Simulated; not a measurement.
BNH$_{5}$Cl: several calculations on one system

**1. Relaxation**

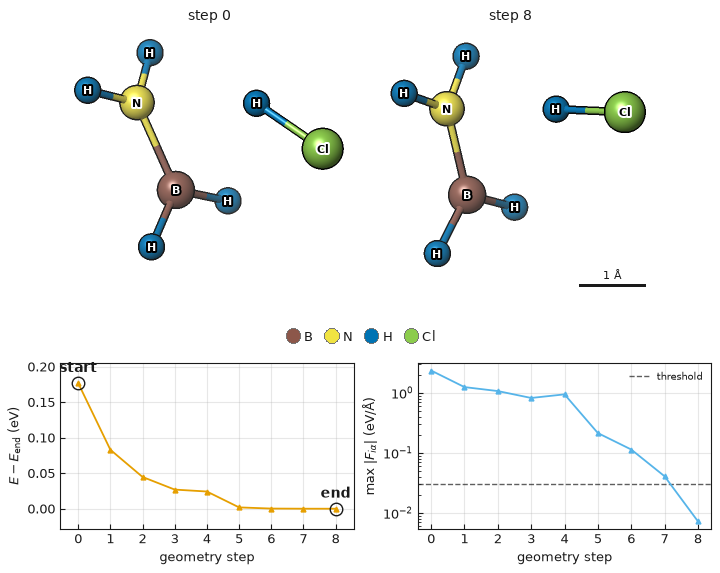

First and last geometry of a relaxation of BNH5Cl, with the history of the run. The picture is a ball-and-stick view, seen at a tilt.

The run was meant to prepare an end point of a later path (reaction) calculation, from a guessed geometry; whether the relaxed structure still is that end point isn't judged here.

Computed with RKS r2SCAN-D4/def2-SVP. (no spin polarisation; force threshold 0.03 eV/Å; at most 50 steps)

Read the history and describe the run.

It converged. The energy falls by 0.177 eV in 8 geometry steps. The largest force component goes from 2.4 to 0.0073 eV/Å. The largest move after the best rigid fit is that of the Cl atom, 0.61 Å. Largest moves by element: Cl 0.61 Å, H 0.34 Å, B 0.22 Å, N 0.18 Å. Among the contacts that change: B–N 1.474 → 1.401 Å, Cl–H 1.334 → 1.302 Å. Cost: 34 s on 1 thread of Arm Neoverse V1, with other jobs on the host, peak memory 0.14 GiB.

Limits of the set-up: the start holds two separate molecules, 2.3 Å apart at their closest, whose relative position is a soft coordinate.

**2. Relaxation**

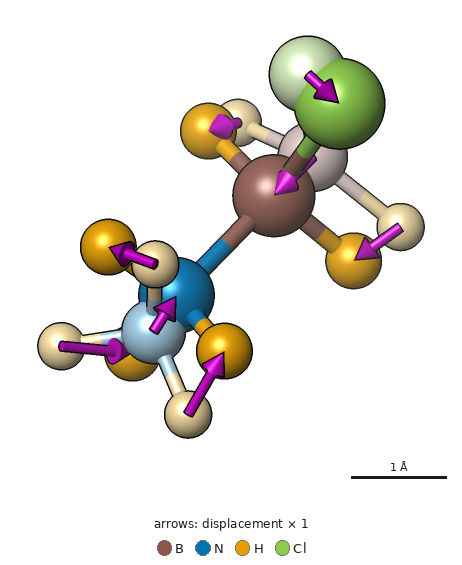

This is a relaxation of BNH5Cl. The starting structure is drawn faded, the final one solid; purple arrows show the displacements, at their true length. The two geometries are superimposed by the best rigid fit.

A ball-and-stick model, seen from a free direction.

The run was meant to prepare an end point of a later path (reaction) calculation, from a guessed geometry; whether the relaxed structure still is that end point isn't judged here.

Level of theory: RKS r2SCAN-D4/def2-SVP.

Input
```yaml
crystal:
  periodic: [false, false, false]
  atoms:
    - { symbol: B, position_ang: [-0.050298, 0.459049, -0.472391] }
    - { symbol: "N", position_ang: [-0.019697, 0.034825, 2.22358] }
    - { symbol: H, position_ang: [-0.749523, -0.437881, 2.752584] }
    - { symbol: H, position_ang: [0.861045, -0.08322, 2.721298] }
    - { symbol: H, position_ang: [1.05558, 0.051786, -0.696176] }
    - { symbol: H, position_ang: [-1.067573, -0.149627, -0.654072] }
    - { symbol: Cl, position_ang: [-0.212922, 2.2384, -0.082151] }
    - { symbol: H, position_ang: [-0.237113, 1.048967, 2.203429] }
basis:
  gaussian: { orbitals: def2-SVP }
hamiltonian:
  xc: r2scan
  dispersion: d4
relax:
  f_tol: 0.03
  max_steps: 50
```

Run as
```bash
dft run input.yaml --threads 1 --pin off --max-ram 2048MiB --backend cpu --events-out ev --progress --plain --runs-dir out
```

### What happened in the run?

After 11 accepted moves (15 points after the start) the energy has fallen by 1.165 eV. Largest force component: 0.83 eV/Å at the start, 0.0022 eV/Å at the end. The line search rejected the trial steps at points 4, 8, 11, 14 of the run, counted from 0. H3 moves most after the best rigid fit: 0.91 Å. Largest moves by element: H 0.91 Å, B 0.65 Å, Cl 0.47 Å, N 0.46 Å. Some distances before and after: B1–N2 2.729 → 1.633 Å, B1–Cl7 1.829 → 1.864 Å, B1–H5 1.200 → 1.216 Å, N2–H8 1.037 → 1.024 Å. New bonds form, among them: B1–N2 (2.73 → 1.63 Å). Bond angles that change, for instance: H5–B1–H6 125.5° → 115.6°, H5–B1–Cl7 116.9° → 112.7°. Cost: 63 s on 1 thread of Arm Neoverse V1, with other jobs on the host, peak memory 0.14 GiB.

Limits of the set-up: the start holds two separate molecules, 2.6 Å apart at their closest, whose relative position is a soft coordinate.

**3. Path**

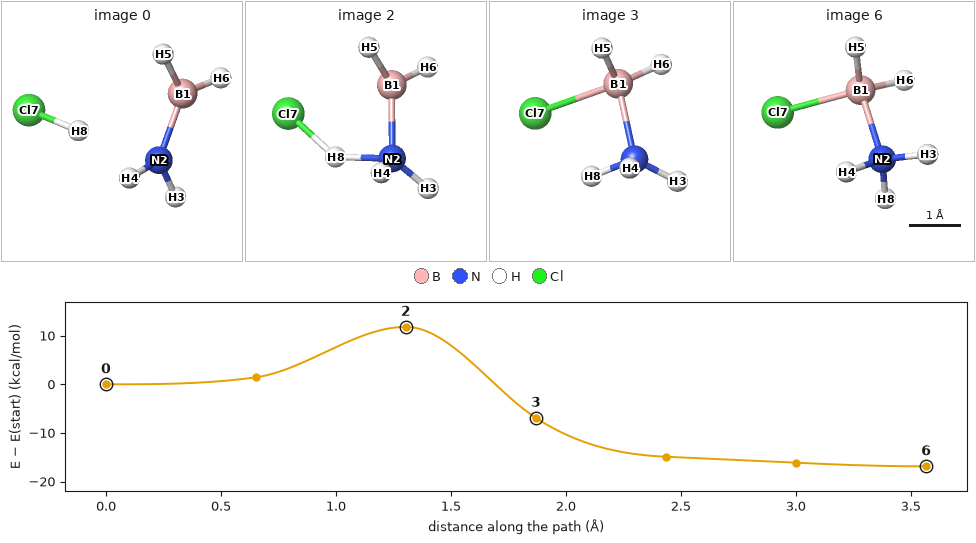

A search for the minimum-energy path of BNH₅Cl by the nudged elastic band. Images are numbered from 0 (start) to 6 (end). The picture is a ball-and-stick view, seen at a tilt.

Level of theory: RKS r2SCAN-D4/def2-SVP. Set-up: 5 movable images; climbing image; force threshold 0.03 eV/Å; iteration limit 60; starting path through a guess of the saddle point.

### What happens along the path, and what is the barrier?

Breaking: Cl7–H8 (1.30 → 1.51 at the top → 2.87 Å). Forming: B1–Cl7 (3.61 → 2.47 at the top → 1.86 Å), N2–H8 (2.08 → 1.36 at the top → 1.02 Å). The highest point, image 2, lies 11.8 kcal/mol above the start and 28.7 kcal/mol above the end; the end is at −16.9 kcal/mol relative to the start. The band is converged. At the top, the vibrational analysis gives one imaginary mode (904i cm⁻¹), as a transition state must have.
